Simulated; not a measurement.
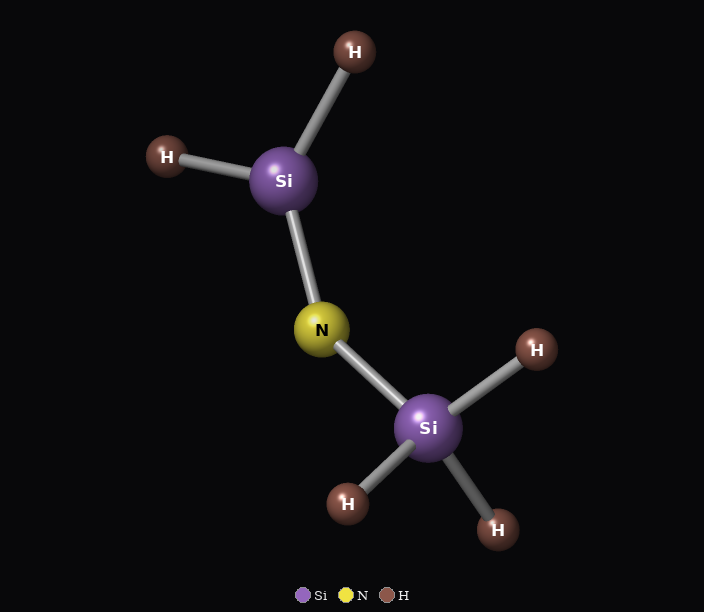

Ball-and-stick drawing of a structure. Every bond is drawn as one stick, whatever its order.

Identify the structure.

It has 8 atoms: 5 hydrogen, 1 nitrogen and 2 silicon (H5NSi2). This geometry has Cs symmetry. Coordination: 1 Si trigonal planar; 1 N bent; 1 Si tetrahedral.

More results for the same structure follow; atom numbers are the same in all pictures, views and colours differ. Computed geometry: PBE0-D4/def2-TZVP optimisation. No frequency run is at hand to confirm it as a minimum.

## Dipole moment

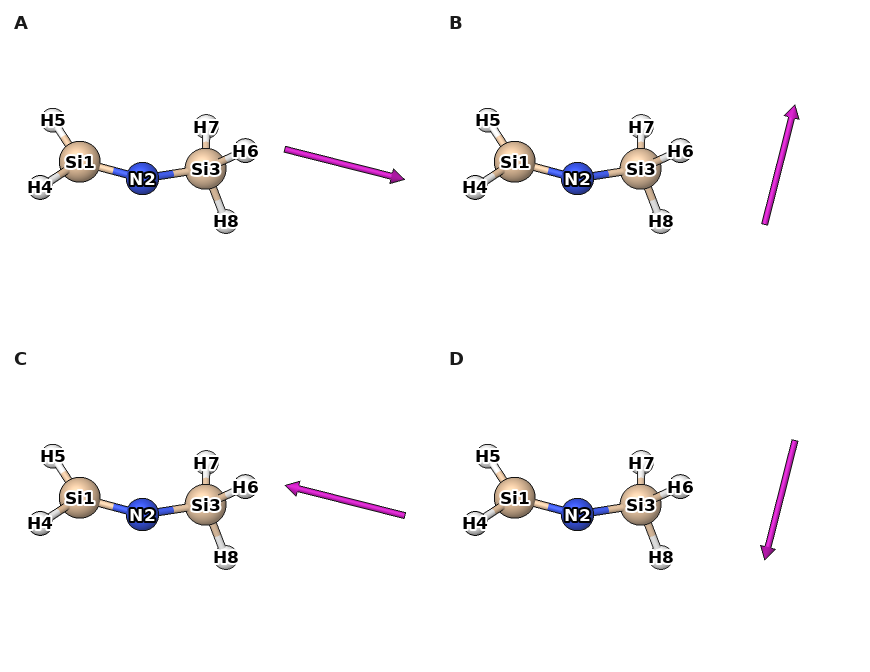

The same molecule four times, each with an arrow. No frequency run is at hand to confirm it as a minimum. Properties computed with RKS PBE0-D4/def2-TZVP.

Question: Which arrow points along the dipole moment, from the negative to the positive end?

Answer: C. The dipole moment is 3.00 D; it points from the side of H6, H8 to the side of H4, H5 (the outermost atoms at the two ends).

## Electronic properties

No frequency run is at hand to confirm it as a minimum. Properties computed with RKS PBE-D4/def2-TZVPP.

Question: What is the dispersion correction?

Answer: −15.9 kJ/mol.

## Charges

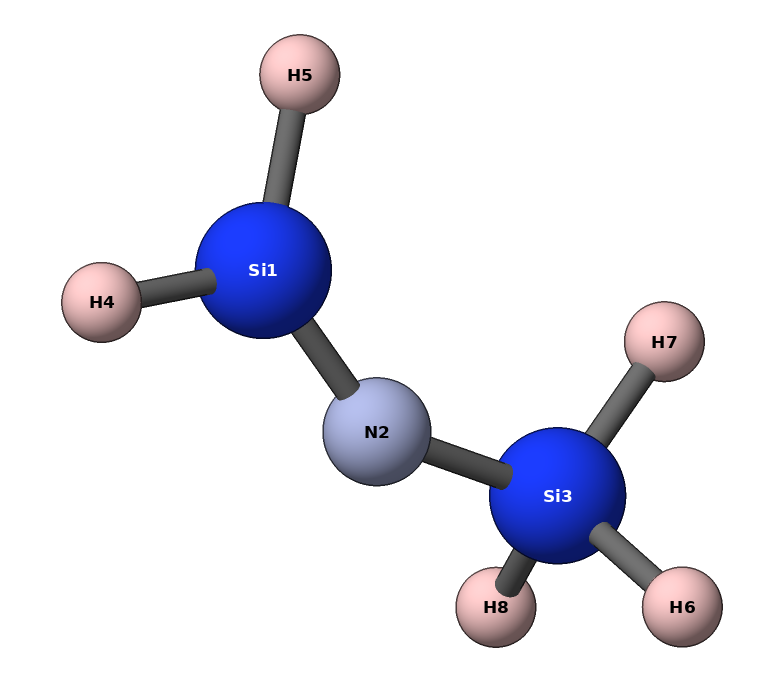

The questions are on Mulliken charges. No frequency run is at hand to confirm it as a minimum. Method: RKS PBE0-D4/def2-TZVP.

Give the Mulliken charges atom by atom.

```
atom  value (e)
 Si1       0.32
  N2      −0.42
 Si3       0.23
  H4       0.01
  H5       0.00
  H6      −0.04
  H7      −0.06
  H8      −0.04
```

Mulliken values depend strongly on the basis set and can even reverse the polarity of a bond.

Wall times with 8 atoms in the input: PBE-D4/def2-TZVPP, 1.6 s; PBE0-D4/def2-TZVP, 19 s. They ran on 2 threads of Arm Neoverse V2. Launch command: `dft run in.yaml --threads 2 --pin off --events-out ev --progress --plain --max-ram 4352MiB`. Each time covers all that its run computed. The hosts were shared, and the program was a development build.
